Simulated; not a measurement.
**Single-point calculation, with input and output: CrGe₂As₄**

The run: single-point calculation of CrGe₂As₄ (slab, 7 atoms in the cell). Method and program: DFT, HSE06, plane waves, PAW (unnamed code).

The run did not end well. The geometry comes from this level: r2SCAN. Figures and captions count atoms from 1; the log counts them from 0 in places.

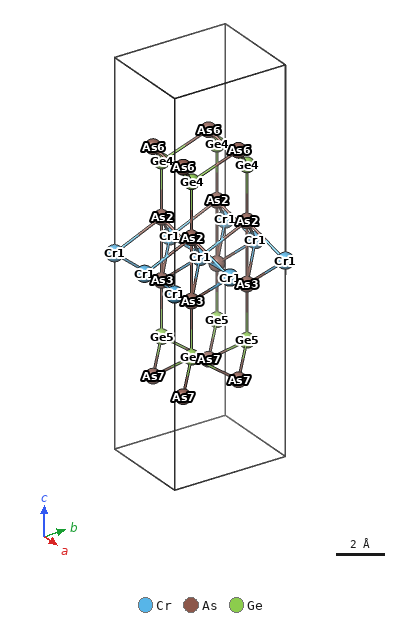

The input geometry (ball-and-stick view of the 2 × 2 repeat of the cell, with the vacuum cut short, seen slightly off an axis; atoms are numbered from 1 in the order of the input). Near neighbours in the crystal (not all of them lie inside the picture): Cr has 6 As at 2.50 Å; As has 1 As at 2.73 Å, 3 Cr at 2.50 Å and 1 Ge at 2.42 Å; Ge has 4 As at 2.39 to 2.42 Å; As has 3 Ge at 2.39 Å.

## Input
```yaml
crystal:
  lattice:
    - [3.6216694952, 0.0, 0.0]
    - [-1.8108347476, 3.136457787, 0.0]
    - [0.0, 0.0, 43.9662085872]
  atoms:
    - { symbol: Cr, position: [0.0, 0.0, 0.295681625] }
    - { symbol: As, position: [0.3333333333, 0.6666666667, 0.3267357982] }
    - { symbol: As, position: [0.3333333333, 0.6666666667, 0.2646274518] }
    - { symbol: Ge, position: [0.3333333333, 0.6666666667, 0.3818573681] }
    - { symbol: Ge, position: [0.3333333333, 0.6666666667, 0.2095058819] }
    - { symbol: As, position: [0.6666666667, 0.3333333333, 0.4083907508] }
    - { symbol: As, position: [0.6666666667, 0.3333333333, 0.1829724992] }
  periodic: [true, true, false]
kpoints:
  mp_grid: { grid: [6, 6, 1] }
  band_path:
    path:
      - [0.0, 0.0, 0.0]
      - [0.5, 0.0, 0.0]
      - [0.3333333333, 0.3333333333, 0.0]
      - [-0.041667, 0.0, 0.0]
    npoints: 1
hamiltonian:
  xc: hse06
scf:
  occupations: { method: fermi_dirac, width: 0.02 }
  n_extra_bands: 5
output:
  forces: true
  stress: true
  eigenvalues: true
```

Run as:
```bash
dft run input.yaml --threads 4 --pin off --max-ram 5529MiB --backend cpu --events-out ev --progress --plain --runs-dir out
```

## What the program printed
```
Warning: output.stress: scf.convergence.dr2_threshold = 1e-7 eV (the SCF's general default) is looser than the 7e-10 eV advised for a printed stress (1e-10 eV for each atom of the cell: 7). What an SCF threshold leaves in a stress goes as its square root, and in the free energy as the threshold itself, and one threshold admits the most on a small cell: of the crystals measured, under no hybrid functional and no lock of the moments, on runs that ended without the residual-converged pass, on stresses that held no estimate of that error, the worst erred by over 100 MPa in a component at 1e-7 eV an atom and by under 5 at 1e-10. Set scf.convergence.dr2_threshold to 7e-10 eV or tighter. The threshold is an SCF's pass mark: one that does not reach it within its budget of iterations ends unconverged, or closes short of it on a stop that the run arms, and scf.convergence.dr2_threshold's page says what that costs each kind of run
Warning: output.stress: scf.exx.energy_threshold = 1e-6 eV is looser than the 7e-8 eV advised for a stress under a hybrid functional (1e-8 eV for each atom of the cell: 7). Every SCF of the exchange loop can meet its threshold on dr2 while the loop round them stops early: no threshold on dr2 bounds what that leaves in the stress. Set scf.exx.energy_threshold to 7e-8 eV or tighter. The threshold is the loop's pass mark: a loop that does not reach it within its budget of cycles ends unconverged, and scf.exx.energy_threshold's page has the law
scf.n_extra_bands = 5 over 51 filled bands (N_el = 102.0): the run solves 56 bands
Engine: dft, x86_64-unknown-linux-gnu
Pseudopotentials: kind: paw
Pseudopotential: Cr, paw, valence charge 14, recommended cutoff 420 eV (normal), Cr.paw
Pseudopotential: As, paw, valence charge 15, recommended cutoff 420 eV (normal), As.paw
Pseudopotential: Ge, paw, valence charge 14, recommended cutoff 420 eV (normal), Ge.paw
Functional definition: HSE06
  parameter a = 0.25
  parameter omega = 0.11/bohr
  exchange = pbe_x - a*pbe_x_sr(omega) + a*exact_x_sr(omega)
  correlation = pbe_c
Crystal: 7 atoms, lattice volume = 499.422 Å³
Basis set: ecut = 420 eV, 9639 PW (Γ), exchange–correlation on 50×50×600 points (8 copies of the dense FFT grid, shifted against one another)
Bands: 56, of which v1, the nominal top of the filled ones, is band 51 counted from 1 (50 counted from 0)
Symmetry: 12 space group operations
Space group: P-6m2 (ITA 187), of the structure as read, at distance tolerance 7.9e-5 Å
k-points: 7 of 36 (time reversal used)
Non-local potential: Cr, projectors of the file, l = 0: 3, l = 1: 2, l = 2: 3, l = 3: 1
Non-local potential: As, projectors of the file, l = 0: 2, l = 1: 2, l = 2: 3, l = 3: 1
Non-local potential: Ge, projectors of the file, l = 0: 2, l = 1: 2, l = 2: 3, l = 3: 1
PAW form: soft (Blöchl's): semilocal exchange-correlation on the pseudo side does not see the compensation charge
PAW frozen core: Cr, regenerated for the run's functional, and the local potential with it (the file was generated under x = pbe(κ = 0.804, μ = 0.2195149727645171), c = pbe(β = 0.06672455060314922))
PAW frozen core: As, regenerated for the run's functional, and the local potential with it (the file was generated under x = pbe(κ = 0.804, μ = 0.2195149727645171), c = pbe(β = 0.06672455060314922))
PAW frozen core: Ge, regenerated for the run's functional, and the local potential with it (the file was generated under x = pbe(κ = 0.804, μ = 0.2195149727645171), c = pbe(β = 0.06672455060314922))
PAW one-centre angular grid: Cr, 590 points (default); XC on 64 Gauss nodes
PAW one-centre angular grid: As, 590 points (default); XC on 64 Gauss nodes
PAW one-centre angular grid: Ge, 590 points (default); XC on 64 Gauss nodes
Initial density: superposition of atomic densities (neutral atoms: chi_scale 0, normalization atom), corrected by the library's trained network
Initial wavefunctions: pseudopotential atomic-orbital guess
Functional: x = pbe(κ = 0.804, μ = 0.2195149727645171), c = pbe(β = 0.06672455060314922), warm-up for x = pbe(κ = 0.804, μ = 0.2195149727645171) + 0.25 (exact − pbe) at short range (hse, ω = 0.20786987370883472 Å⁻¹), c = pbe(β = 0.06672455060314922); HSE06 as pw.x's `hse` composes it (authors' and Libxc's form: `xc: wpbeh`)
SCF iter   1: F=—  HF=-31391.758655 eV  |F-HF|=—  |Δ(HF+E_count)|=         —  Δρ=2.61e-3  dr2=3.21e-2  ethr=1.77e-3  ⟨swp⟩=6.4  Hψ=1545  notcnv=0
preconditioner: auto → none  [insulator: Δε(μ)=0.086 eV  Ē_g=6.605 eV  σ=0.020 eV  W_gap=0.78  n_scr=82 (ndim 8)  ℏωp=9.7 eV  f_vac=0.696  D(μ)=0.73/eV (n_scr^D=6)]
SCF iter   2: F=—  HF=-31391.774942 eV  |F-HF|=—  |Δ(HF+E_count)|=   1.63e-2  Δρ=4.97e-3  dr2=2.07e-1  ethr=3.15e-5  ⟨swp⟩=6.1  Hψ=1193  notcnv=0  defer=3
SCF iter   3: F=—  HF=-31391.794253 eV  |F-HF|=—  |Δ(HF+E_count)|=   1.93e-2  Δρ=8.71e-3  dr2=9.00e-1  ethr=3.15e-5  ⟨swp⟩=7.9  Hψ=1154  notcnv=0  recentre
SCF iter   4: F=—  HF=-31391.767049 eV  |F-HF|=—  |Δ(HF+E_count)|=   2.72e-2  Δρ=1.68e-3  dr2=1.05e-1  ethr=3.15e-5  ⟨swp⟩=7.1  Hψ=1109  notcnv=0  defer=1
SCF iter   5: F=—  HF=-31391.759920 eV  |F-HF|=—  |Δ(HF+E_count)|=   7.13e-3  Δρ=7.78e-4  dr2=7.11e-3  ethr=3.15e-5  ⟨swp⟩=5.6  Hψ=942  notcnv=0  defer=1
SCF iter   6: F=—  HF=-31391.760268 eV  |F-HF|=—  |Δ(HF+E_count)|=   3.48e-4  Δρ=5.41e-4  dr2=6.77e-3  ethr=6.97e-6  ⟨swp⟩=5.4  Hψ=962  notcnv=0
SCF iter   7: F=—  HF=-31391.759866 eV  |F-HF|=—  |Δ(HF+E_count)|=   4.02e-4  Δρ=2.95e-4  dr2=1.97e-3  ethr=6.64e-6  ⟨swp⟩=3.0  Hψ=768  notcnv=0
iter 8 solved again at ethr=1.12e-7 eV; its pass at ethr=1.94e-6 eV (dr2=1.14e-4 eV) is discarded
SCF iter   8: F=—  HF=-31391.759775 eV  |F-HF|=—  |Δ(HF+E_count)|=   9.09e-5  Δρ=8.25e-5  dr2=9.30e-5  ethr=1.12e-7  ⟨swp⟩=4.0  Hψ=1634  notcnv=0
eigensolver tolerance schedule: the retry pair's looser diagonalisation over-reported the residual by 0.23 of it (diagonalisation noise at 0.25 of the residual, at the tolerance the schedule requests for it); recorded, not acted on — ethr = c·dr2/N_el stays at c = 1.0e-1
SCF iter   9: F=—  HF=-31391.759770 eV  |F-HF|=—  |Δ(HF+E_count)|=   5.04e-6  Δρ=2.98e-5  dr2=1.60e-5  ethr=9.12e-8  ⟨swp⟩=3.3  Hψ=760  notcnv=0
SCF iter  10: F=—  HF=-31391.759770 eV  |F-HF|=—  |Δ(HF+E_count)|=   1.14e-7  Δρ=6.38e-6  dr2=8.17e-7  ethr=1.57e-8  ⟨swp⟩=4.7  Hψ=849  notcnv=0
SCF iter  11: F=—  HF=-31391.759770 eV  |F-HF|=—  |Δ(HF+E_count)|=   5.66e-8  Δρ=2.85e-6  dr2=2.28e-7  ethr=8.01e-10  ⟨swp⟩=4.0  Hψ=865  notcnv=0
SCF iter  12: F=—  HF=-31391.759770 eV  |F-HF|=—  |Δ(HF+E_count)|=   3.76e-9  Δρ=5.41e-7  dr2=4.86e-9  ethr=2.24e-10  ⟨swp⟩=4.0  Hψ=834  notcnv=0
SCF iter  13: F=—  HF=-31391.759770 eV  |F-HF|=—  |Δ(HF+E_count)|=   1.22e-9  Δρ=7.60e-7  dr2=5.98e-9  ethr=4.76e-12  ⟨swp⟩=5.0  Hψ=1315  notcnv=0
SCF iter  14: F=—  HF=-31391.759770 eV  |F-HF|=—  |Δ(HF+E_count)|=  3.57e-10  Δρ=4.63e-7  dr2=2.76e-9  ethr=4.76e-12  ⟨swp⟩=4.4  Hψ=841  notcnv=0
SCF iter  15: F=-31391.759770 eV  HF=-31391.759770 eV  |F-HF|=5.20e-10  |Δ(HF+E_count)|=  8.11e-10  Δρ=6.04e-8  dr2=1.54e-11  ethr=2.71e-12  ⟨swp⟩=3.0  Hψ=776  notcnv=0
SCF 1 converged in 15 iterations: F = -31391.759770 eV  dr2 = 1.54e-11
  greatest PAW one-centre occupation: 1.000 electrons in one spin orbital (limit 2), on the Cr atom at site 0 (counted from 0), in its partial waves of l = 0
Initial density: handed on by an earlier stage of this run
Initial wavefunctions: those handed on with the density
Functional: x = pbe(κ = 0.804, μ = 0.2195149727645171) + 0.25 (exact − pbe) at short range (hse, ω = 0.20786987370883472 Å⁻¹), c = pbe(β = 0.06672455060314922); HSE06 as pw.x's `hse` composes it (authors' and Libxc's form: `xc: wpbeh`)
Exchange kernel: α = 0.2500, screened, ω = 0.2079 Å⁻¹, Wigner–Seitz truncation, v(0) = 1046.3479 eV·Å³, q-mesh 6×6×1, nearest image of the exchange supercell L = 21.73 Å, pair-density grid 24×24×300, without the augmentation charges, whose exchange is taken in its separable form by FFT convolution over the k-point mesh (the finest that the files' search goes to), smooth part of the exact exchange by density-matrix convolution
Frozen-core exchange: fock
iter 1 solved again at ethr=5.81e-4 eV; its pass at ethr=1.00e-1 eV (dr2=5.92e-1 eV) is discarded
SCF iter   1: F=—  HF=-31395.898869 eV  |F-HF|=—  |Δ(HF+E_count)|=         —  Δρ=1.20e-2  dr2=9.61e-1  ethr=5.81e-4  ⟨swp⟩=5.0  Hψ=1783  notcnv=0
eigensolver tolerance schedule calibrated: the retry pair's looser diagonalisation under-reported the residual by θ = 0.32 (0.14/decade); ethr = c·dr2/N_el runs at the constant in force after the calibration composes with the one it found (an armed cap, an earlier calibration), c = 4.8e-2
preconditioner: auto → none  [insulator: Δε(μ)=0.521 eV  Ē_g=7.890 eV  σ=0.020 eV  W_gap=1.00  n_scr=82 (ndim 8)  ℏωp=9.7 eV  f_vac=0.695  D(μ)=0.00/eV (n_scr^D=0)]
SCF iter   2: F=—  HF=-31398.365817 eV  |F-HF|=—  |Δ(HF+E_count)|=    2.47e0  Δρ=7.59e-2  dr2=7.71e1  ethr=4.13e-4  ⟨swp⟩=6.0  Hψ=1141  notcnv=0  recentre
SCF iter   3: F=—  HF=-31395.861507 eV  |F-HF|=—  |Δ(HF+E_count)|=    2.50e0  Δρ=9.69e-3  dr2=8.00e-1  ethr=4.13e-4  ⟨swp⟩=5.9  Hψ=1098  notcnv=0
SCF iter   4: F=—  HF=-31395.804385 eV  |F-HF|=—  |Δ(HF+E_count)|=   5.71e-2  Δρ=6.29e-3  dr2=3.09e-1  ethr=3.37e-4  ⟨swp⟩=3.9  Hψ=824  notcnv=0
SCF iter   5: F=—  HF=-31395.770078 eV  |F-HF|=—  |Δ(HF+E_count)|=   3.43e-2  Δρ=2.34e-3  dr2=1.99e-2  ethr=1.05e-4  ⟨swp⟩=4.9  Hψ=907  notcnv=0
SCF iter   6: F=—  HF=-31395.811087 eV  |F-HF|=—  |Δ(HF+E_count)|=   4.10e-2  Δρ=1.90e-3  dr2=6.01e-2  ethr=6.16e-6  ⟨swp⟩=5.0  Hψ=1192  notcnv=0
SCF iter   7: F=—  HF=-31395.808876 eV  |F-HF|=—  |Δ(HF+E_count)|=   2.21e-3  Δρ=2.00e-3  dr2=7.51e-2  ethr=6.16e-6  ⟨swp⟩=4.0  Hψ=1142  notcnv=0
SCF iter   8: F=—  HF=-31395.801231 eV  |F-HF|=—  |Δ(HF+E_count)|=   7.65e-3  Δρ=4.37e-4  dr2=2.55e-3  ethr=6.16e-6  ⟨swp⟩=5.4  Hψ=996  notcnv=0
SCF iter   9: F=—  HF=-31395.801037 eV  |F-HF|=—  |Δ(HF+E_count)|=   1.94e-4  Δρ=2.68e-4  dr2=2.09e-3  ethr=7.67e-7  ⟨swp⟩=4.6  Hψ=1191  notcnv=0
SCF iter  10: F=—  HF=-31395.800977 eV  |F-HF|=—  |Δ(HF+E_count)|=   6.01e-5  Δρ=1.72e-4  dr2=1.53e-3  ethr=5.11e-7  ⟨swp⟩=2.0  Hψ=749  notcnv=0
SCF iter  11: F=—  HF=-31395.803512 eV  |F-HF|=—  |Δ(HF+E_count)|=   2.53e-3  Δρ=6.08e-4  dr2=2.74e-3  ethr=2.49e-7  ⟨swp⟩=5.0  Hψ=1068  notcnv=0
SCF iter  12: F=—  HF=-31395.803671 eV  |F-HF|=—  |Δ(HF+E_count)|=   1.60e-4  Δρ=4.19e-4  dr2=1.10e-3  ethr=2.49e-7  ⟨swp⟩=4.4  Hψ=862  notcnv=0
SCF iter  13: F=—  HF=-31395.804102 eV  |F-HF|=—  |Δ(HF+E_count)|=   4.30e-4  Δρ=3.42e-4  dr2=7.47e-4  ethr=1.67e-7  ⟨swp⟩=4.6  Hψ=890  notcnv=0
SCF iter  14: F=—  HF=-31395.804434 eV  |F-HF|=—  |Δ(HF+E_count)|=   3.33e-4  Δρ=8.34e-5  dr2=1.07e-4  ethr=1.67e-7  ⟨swp⟩=4.7  Hψ=975  notcnv=0
SCF iter  15: F=—  HF=-31395.804645 eV  |F-HF|=—  |Δ(HF+E_count)|=   2.11e-4  Δρ=2.84e-4  dr2=6.71e-4  ethr=1.57e-8  ⟨swp⟩=5.7  Hψ=1167  notcnv=0  recentre
SCF iter  16: F=—  HF=-31395.804526 eV  |F-HF|=—  |Δ(HF+E_count)|=   1.19e-4  Δρ=7.20e-5  dr2=9.22e-5  ethr=1.57e-8  ⟨swp⟩=5.6  Hψ=1088  notcnv=0
SCF iter  17: F=-31395.804547 eV  HF=-31395.804554 eV  |F-HF|=7.79e-6  |Δ(HF+E_count)|=   2.78e-5  Δρ=1.86e-5  dr2=9.99e-6  ethr=1.57e-8  ⟨swp⟩=5.1  Hψ=1039  notcnv=0
SCF 2 stopped early in 17 iterations: F = -31395.804547 eV  dr2 = 9.99e-6
  Residual-converged pass: ⟨swp⟩=5.3  Hψ=1342  notcnv=0  max |occ|·‖R‖ = 6.3e-6 eV (tolerance 6.7e-6 eV)  dr2=9.84e-6  dr2_onsite=6.55e-7  max |Δocc| = 4.1e-10
hybrid outer 1: dexx = +6.383e-2 eV, tail = 3.64e-4 eV
Exchange kernel: α = 0.2500, screened, ω = 0.2079 Å⁻¹, Wigner–Seitz truncation, v(0) = 1046.3479 eV·Å³, q-mesh 6×6×1, nearest image of the exchange supercell L = 21.73 Å, pair-density grid 24×24×300, without the augmentation charges, whose exchange is taken in its separable form by FFT convolution over the k-point mesh (the finest that the files' search goes to), smooth part of the exact exchange by density-matrix convolution
Frozen-core exchange: fock
SCF iter   1: F=—  HF=-31395.805439 eV  |F-HF|=—  |Δ(HF+E_count)|=         —  Δρ=5.85e-5  dr2=1.87e-5  ethr=1.78e-6  ⟨swp⟩=3.0  Hψ=845  notcnv=0
preconditioner: auto → none  [insulator: Δε(μ)=0.386 eV  Ē_g=7.751 eV  σ=0.020 eV  W_gap=1.00  n_scr=82 (ndim 8)  ℏωp=9.7 eV  f_vac=0.695  D(μ)=0.00/eV (n_scr^D=0)]
SCF iter   2: F=—  HF=-31395.805464 eV  |F-HF|=—  |Δ(HF+E_count)|=   2.57e-5  Δρ=1.35e-4  dr2=2.31e-4  ethr=1.60e-8  ⟨swp⟩=5.0  Hψ=1353  notcnv=0
SCF iter   3: F=—  HF=-31395.805455 eV  |F-HF|=—  |Δ(HF+E_count)|=   8.97e-6  Δρ=8.74e-5  dr2=8.81e-5  ethr=1.60e-8  ⟨swp⟩=5.6  Hψ=958  notcnv=0
SCF iter   4: F=—  HF=-31395.805446 eV  |F-HF|=—  |Δ(HF+E_count)|=   9.54e-6  Δρ=2.85e-5  dr2=1.01e-5  ethr=1.60e-8  ⟨swp⟩=3.7  Hψ=799  notcnv=0
SCF iter   5: F=—  HF=-31395.805445 eV  |F-HF|=—  |Δ(HF+E_count)|=   9.71e-7  Δρ=1.03e-5  dr2=8.84e-7  ethr=9.76e-9  ⟨swp⟩=3.1  Hψ=783  notcnv=0
SCF iter   6: F=—  HF=-31395.805445 eV  |F-HF|=—  |Δ(HF+E_count)|=   5.36e-8  Δρ=6.65e-6  dr2=3.34e-7  ethr=6.63e-10  ⟨swp⟩=4.6  Hψ=900  notcnv=0
SCF iter   7: F=—  HF=-31395.805445 eV  |F-HF|=—  |Δ(HF+E_count)|=   2.13e-7  Δρ=4.85e-6  dr2=7.57e-8  ethr=1.83e-10  ⟨swp⟩=4.3  Hψ=1016  notcnv=0
SCF iter   8: F=—  HF=-31395.805445 eV  |F-HF|=—  |Δ(HF+E_count)|=   1.73e-8  Δρ=2.39e-6  dr2=2.47e-8  ethr=6.48e-11  ⟨swp⟩=4.7  Hψ=1153  notcnv=0
SCF iter   9: F=—  HF=-31395.805445 eV  |F-HF|=—  |Δ(HF+E_count)|=   2.37e-9  Δρ=5.37e-7  dr2=3.70e-9  ethr=1.86e-11  ⟨swp⟩=4.9  Hψ=943  notcnv=0
SCF iter  10: F=-31395.805445 eV  HF=-31395.805445 eV  |F-HF|=1.42e-10  |Δ(HF+E_count)|=   2.31e-9  Δρ=2.29e-7  dr2=7.35e-10  ethr=3.06e-12  ⟨swp⟩=4.1  Hψ=879  notcnv=0
SCF 3 converged in 10 iterations: F = -31395.805445 eV  dr2 = 7.35e-10
  Residual-converged pass: ⟨swp⟩=5.0  Hψ=1267  notcnv=0  max |occ|·‖R‖ = 2.6e-7 eV (tolerance 2.7e-7 eV)  dr2=7.80e-10  dr2_onsite=7.78e-11  max |Δocc| = 3.3e-16
hybrid outer 2: dexx = +4.573e-6 eV, tail = 1.81e-7 eV, Δε = 9.17e-3 eV (about 5.98e-4 eV left of the loop's levels), ΔF = 9.59e-3 eV/Å (tail 1.59e-3)
Exchange kernel: α = 0.2500, screened, ω = 0.2079 Å⁻¹, Wigner–Seitz truncation, v(0) = 1046.3479 eV·Å³, q-mesh 6×6×1, nearest image of the exchange supercell L = 21.73 Å, pair-density grid 24×24×300, without the augmentation charges, whose exchange is taken in its separable form by FFT convolution over the k-point mesh (the finest that the files' search goes to), smooth part of the exact exchange by density-matrix convolution
Frozen-core exchange: fock
SCF iter   1: F=—  HF=-31395.805445 eV  |F-HF|=—  |Δ(HF+E_count)|=         —  Δρ=3.49e-6  dr2=6.08e-8  ethr=8.89e-10  ⟨swp⟩=4.6  Hψ=860  notcnv=0
SCF iter   2: F=—  HF=-31395.805445 eV  |F-HF|=—  |Δ(HF+E_count)|=   4.14e-8  Δρ=4.39e-6  dr2=9.45e-8  ethr=2.46e-11  ⟨swp⟩=5.1  Hψ=1154  notcnv=0
SCF iter   3: F=—  HF=-31395.805445 eV  |F-HF|=—  |Δ(HF+E_count)|=   9.87e-8  Δρ=8.48e-6  dr2=8.02e-7  ethr=2.46e-11  ⟨swp⟩=5.7  Hψ=992  notcnv=0  recentre
SCF iter   4: F=—  HF=-31395.805445 eV  |F-HF|=—  |Δ(HF+E_count)|=   8.24e-8  Δρ=2.29e-6  dr2=1.87e-8  ethr=2.46e-11  ⟨swp⟩=5.0  Hψ=982  notcnv=0
SCF iter   5: F=—  HF=-31395.805445 eV  |F-HF|=—  |Δ(HF+E_count)|=  7.02e-10  Δρ=7.62e-7  dr2=1.12e-8  ethr=1.72e-11  ⟨swp⟩=4.6  Hψ=860  notcnv=0
SCF iter   6: F=—  HF=-31395.805445 eV  |F-HF|=—  |Δ(HF+E_count)|=  5.46e-10  Δρ=5.31e-7  dr2=2.25e-9  ethr=7.42e-12  ⟨swp⟩=4.3  Hψ=883  notcnv=0
SCF iter   7: F=-31395.805445 eV  HF=-31395.805445 eV  |F-HF|=4.37e-10  |Δ(HF+E_count)|=   1.50e-9  Δρ=2.58e-7  dr2=2.34e-10  ethr=2.41e-12 (applied; sched 1.46e-12)  ⟨swp⟩=4.1  Hψ=887  notcnv=0
SCF 4 converged in 7 iterations: F = -31395.805445 eV  dr2 = 2.34e-10
  Residual-converged pass: ⟨swp⟩=5.0  Hψ=1174  notcnv=0  max |occ|·‖R‖ = 2.7e-7 eV (tolerance 2.7e-7 eV)  dr2=2.57e-10  dr2_onsite=9.91e-11  max |Δocc| = 1.0e-15
```

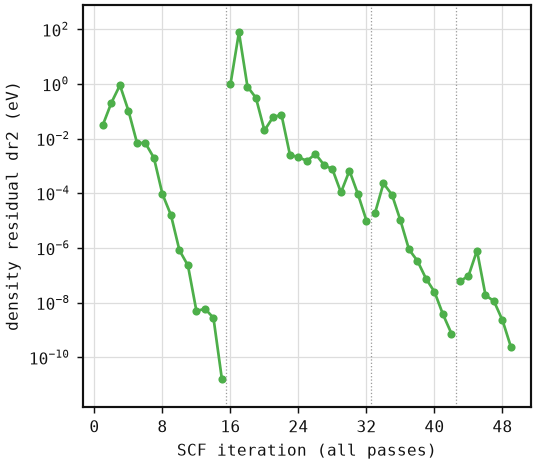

Convergence of the self-consistent field: density residual dr2 against the SCF iteration. The run starts with a semilocal functional; after that each stretch between dotted lines is one SCF of the hybrid functional between two exact rebuilds of the exchange operator by the outer loop. Early passes are stopped at a loose threshold. The passes take 15, 17, 10 and 7 iterations.

```
hybrid outer 3: dexx = +1.620e-7 eV, tail = 4.64e-9 eV, Δε = 4.11e-4 eV (about 4.64e-5 eV left of the loop's levels), ΔF = 3.13e-4 eV/Å (tail 2.04e-4)
NSCF: frozen V_eff on 4 k-points
```

## What the run reported

```json
{"quantity": "outcome", "value": "stopped at the time limit"}
{"quantity": "hardware", "value": "4 threads of AMD EPYC (Zen 3), 189 GiB of memory available, shared host"}
{"quantity": "wall time", "value": "16 min (CPU time 60 min)"}
{"quantity": "peak memory", "value": "4 GiB"}
```

## What went wrong

The run was cut off by its time limit, so the output is incomplete. The program warns: the exchange loop's threshold is looser than advised for the stress; the SCF threshold is looser than advised for the printed stress.
